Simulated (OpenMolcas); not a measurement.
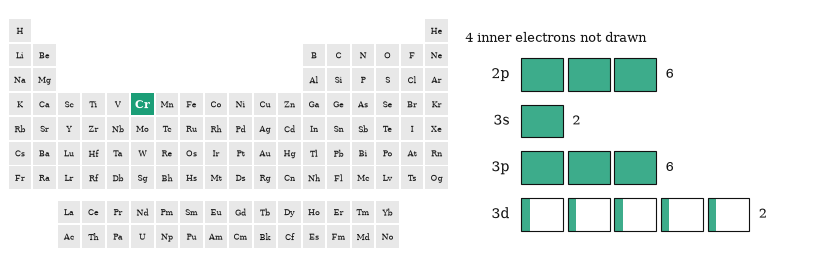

Fig. 1: Left, the place of chromium in the periodic table; right, the outer shells of the leading configuration of the lowest level: a box for each of the 2l + 1 orbitals, shaded by the share of the shell that is filled, with the electron count at the right.

# Multiconfigurational calculation, with input and output: Cr⁴⁺ complex

Cr⁴⁺ with 6 ligands (F; octahedron, 1.98 Å), neutralised by 6 outer point charges of +0.33 e, whose field is part of the energies. Computed at this level: state-averaged SS-CASPT2, IPEA shift 0.5, imaginary shift 0.1 hartree, closed shells 3s 3p of the metal and the valence shells of the ligands correlated, active space 2 electrons in the shell 3d, basis ANO-RCC-VDZP on the metal and ANO-RCC-VDZP on the ligands, DKH2 scalar Hamiltonian, spin-orbit coupling by RASSI with atomic mean-field integrals (OpenMolcas).

### Input
```
&GATEWAY
Coord
7

Cr 0.0 0.0 0.0
F 1.980000 0.000000 0.000000
F 0.000000 1.980000 0.000000
F -1.980000 0.000000 0.000000
F 0.000000 -1.980000 0.000000
F 0.000000 0.000000 1.980000
F 0.000000 0.000000 -1.980000
Basis=Cr.ANO-RCC-VDZP,F.ANO-RCC-VDZP
Group=XYZ
NoMove
AngMom=0.0 0.0 0.0
AMFI
RICD
XField
3 Angstrom 0
4.380000 0.000000 0.000000 0.333333
0.000000 4.380000 0.000000 0.333333
0.000000 0.000000 4.380000 0.333333
&SEWARD
&RASSCF
FileOrb=start.orb
Symmetry=1
Spin=3
nActEl=2 0 0
Inactive=18 21
Ras2=5 0
CIRoot=10 10 1
SDav=10
CIMx=300
Iter=150 100
PrWF=0.3
OrbListing=Nothing
MaxOrb=0
LevShft=1.0
>>> COPY $Project.JobIph JOB001
&RASSCF
FileOrb=start.orb
Symmetry=1
Spin=1
nActEl=2 0 0
Inactive=18 21
Ras2=5 0
CIRoot=15 15 1
SDav=15
CIMx=300
Iter=150 100
PrWF=0.3
OrbListing=Nothing
MaxOrb=0
LevShft=1.0
>>> COPY $Project.JobIph JOB002
&RASSI
NrOfJobIphs=2 10 15
1 2 3 4 5 6 7 8 9 10
1 2 3 4 5 6 7 8 9 10 11 12 13 14 15
IphNames
JOB001
JOB002
EJob
SpinOrbit
DIPRint=1.0
SOCoupling=1000.0
Subsets=2
Property=9
'ANGMOM' 1 'ANGMOM' 2 'ANGMOM' 3 'MLTPL  1' 1 'MLTPL  1' 2 'MLTPL  1' 3
'AMFI' 1 'AMFI' 2 'AMFI' 3
SOProperty=3
'ANGMOM' 1 'ANGMOM' 2 'ANGMOM' 3
>>> COPY JOB001 $Project.JobIph
&CASPT2
Multistate=10 1 2 3 4 5 6 7 8 9 10
NoMult
Frozen=5 6
IPEA=0.5
Imaginary=0.1
MaxIter=60
WThr=0.0 0.3 0.05
PrWF=0.5
NoMix
>>> COPY JOB002 $Project.JobIph
&CASPT2
Multistate=15 1 2 3 4 5 6 7 8 9 10 11 12 13 14 15
NoMult
Frozen=5 6
IPEA=0.5
Imaginary=0.1
MaxIter=60
WThr=0.0 0.3 0.05
PrWF=0.5
NoMix
```

The file start.orb holds starting orbitals from an earlier step. A driver script formed the levels outside the program, from RASSI's spin-orbit matrix and the CASPT2 energies (for multi-state variants, the effective Hamiltonian), averaged over the components of each term or state. The log and the time are those of the CASPT2 step.

Hardware: 1 thread of Arm Neoverse V1, 24 GiB of memory available, shared host.

Run as:
```bash
OMP_NUM_THREADS=1 MOLCAS_MEM=2457 MOLCAS_PROJECT=a pymolcas a.inp > a.log  # once for each step of the input, in one work folder
```

### Output (extracts)
```
--- CASPT2 ---
Orbital specifications:
      -----------------------

      Symmetry species                           1   2
                                                ag  au
      Frozen orbitals                            5   6
      Inactive orbitals                         13  15
      Active orbitals                            5   0
      Secondary orbitals                        34  40
      Deleted orbitals                           0   0
      Number of basis functions                 57  61
Type of calculation                        SS-CASPT2
      Fock operator                              state-specific
      IPEA shift                                 0.50
      Real shift                                 0.00
      Imaginary shift                            0.10
      The input orbitals will be transformed to quasi-canonical
Reference energy:       -1647.5701566301
      E2 (Non-variational):      -1.7083444854
      Shift correction:          -0.0016590765
      E2 (Variational):          -1.7100035619
      Total energy:           -1649.2801601920
      Residual norm:              0.0000003619
      Reference weight:           0.68518
      Contributions to the CASPT2 correlation energy
      Active & Virtual Only:         -0.0045227727
      One Inactive Excited:          -0.1201181457
      Two Inactive Excited:          -1.5837035670
Reference energy:       -1647.5701566301
      E2 (Non-variational):      -1.7083449179
      Shift correction:          -0.0016590857
      E2 (Variational):          -1.7100040036
      Total energy:           -1649.2801606337
      Residual norm:              0.0000003615
      Reference weight:           0.68518
      Contributions to the CASPT2 correlation energy
      Active & Virtual Only:         -0.0045227693
      One Inactive Excited:          -0.1201185827
      Two Inactive Excited:          -1.5837035658
::    CASPT2 Root  1     Total energy:  -1649.28016019
::    CASPT2 Root  2     Total energy:  -1649.28016063
::    CASPT2 Root  3     Total energy:  -1649.27993485
::    CASPT2 Root  4     Total energy:  -1649.19389269
::    CASPT2 Root  5     Total energy:  -1649.19390424
::    CASPT2 Root  6     Total energy:  -1649.19376135
::    CASPT2 Root  7     Total energy:  -1649.14620806
::    CASPT2 Root  8     Total energy:  -1649.14617873
::    CASPT2 Root  9     Total energy:  -1649.14620387
::    CASPT2 Root 10     Total energy:  -1649.09668879
--- CASPT2 ---
Orbital specifications:
      -----------------------

      Symmetry species                           1   2
                                                ag  au
      Frozen orbitals                            5   6
      Inactive orbitals                         13  15
      Active orbitals                            5   0
      Secondary orbitals                        34  40
      Deleted orbitals                           0   0
      Number of basis functions                 57  61
Type of calculation                        SS-CASPT2
      Fock operator                              state-specific
      IPEA shift                                 0.50
      Real shift                                 0.00
      Imaginary shift                            0.10
      The input orbitals will be transformed to quasi-canonical
Reference energy:       -1647.4999275711
      E2 (Non-variational):      -1.7306156067
      Shift correction:          -0.0017282702
      E2 (Variational):          -1.7323438769
      Total energy:           -1649.2322714480
      Residual norm:              0.0000002236
      Reference weight:           0.68049
      Contributions to the CASPT2 correlation energy
      Active & Virtual Only:         -0.0083599504
      One Inactive Excited:          -0.1251248565
      Two Inactive Excited:          -1.5971307998
Reference energy:       -1647.4999275711
      E2 (Non-variational):      -1.7305997289
      Shift correction:          -0.0017285538
      E2 (Variational):          -1.7323282826
      Total energy:           -1649.2322558537
      Residual norm:              0.0000002268
      Reference weight:           0.68049
      Contributions to the CASPT2 correlation energy
      Active & Virtual Only:         -0.0083605169
      One Inactive Excited:          -0.1251031957
      Two Inactive Excited:          -1.5971360163
::    CASPT2 Root  1     Total energy:  -1649.23227145
::    CASPT2 Root  2     Total energy:  -1649.23225585
::    CASPT2 Root  3     Total energy:  -1649.23290328
::    CASPT2 Root  4     Total energy:  -1649.22997375
::    CASPT2 Root  5     Total energy:  -1649.22992715
::    CASPT2 Root  6     Total energy:  -1649.14166781
::    CASPT2 Root  7     Total energy:  -1649.14181547
::    CASPT2 Root  8     Total energy:  -1649.14176369
::    CASPT2 Root  9     Total energy:  -1649.16443087
::    CASPT2 Root 10     Total energy:  -1649.12687317
::    CASPT2 Root 11     Total energy:  -1649.12677225
::    CASPT2 Root 12     Total energy:  -1649.12738344
::    CASPT2 Root 13     Total energy:  -1649.05503527
::    CASPT2 Root 14     Total energy:  -1649.05524042
::    CASPT2 Root 15     Total energy:  -1648.99215053
```

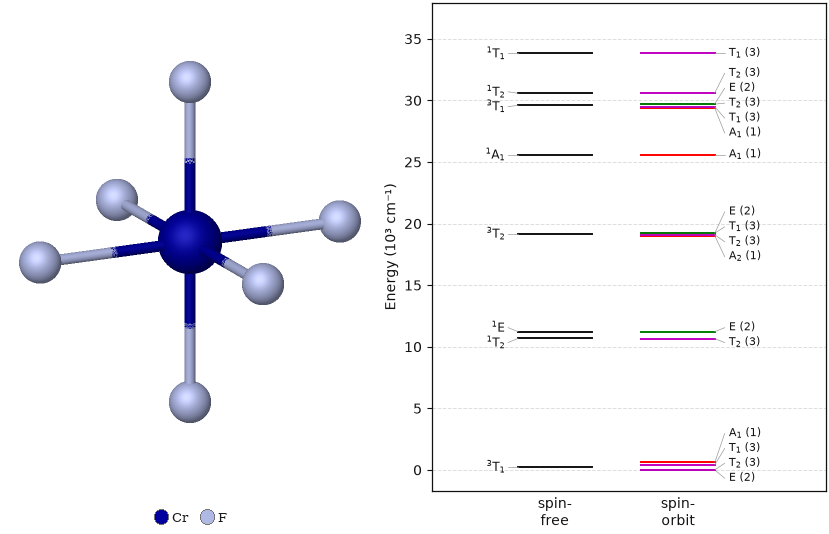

Fig. 2: Cr⁴⁺ (3d²) with 6 ligands, F⁻, at 1.98 Å (arrangement: octahedron, Oh), neutralised by outer point charges of +0.33 e, and its levels. Labels give the representation in O, Td, D4 or D3 as the site allows (double group for half-integer spin) where it could be assigned and, in brackets, the degeneracy; spin-free states, where drawn, share the zero of the spin-orbit levels. The ground level is E, doubly degenerate, 100 % from states of spin multiplicity 3. Its principal g values are all close to zero. The next level lies at 8.8 cm⁻¹ (T₂). The lowest spin-free state is ³T₁; of the same spin there follow at 18,900 cm⁻¹ (³T₂) and 29,400 cm⁻¹ (³T₁) above it.

### Summary

- outcome: converged
- energy of the lowest spin-free term: −1649.28009 hartree
- energy of the lowest spin-orbit level: −1649.28110 hartree
- CASPT2 correlation energy: −1.7099 hartree
- largest spread among components of a term: 142.1 cm⁻¹
- lowest reference weight: 0.678
- wall time: 45 s
- peak memory: 0.18 GiB

### Notes

The components of ¹T2, which symmetry makes degenerate, are split by 142 cm⁻¹ in CASPT2, and those of 1 more by over 50 cm⁻¹. This is an artefact; the levels of such states rest on averages and are uncertain by about as much. To bear in mind: covalent bonds, ligand orbitals missing from the active space; distances are set from ionic radii, not optimised.
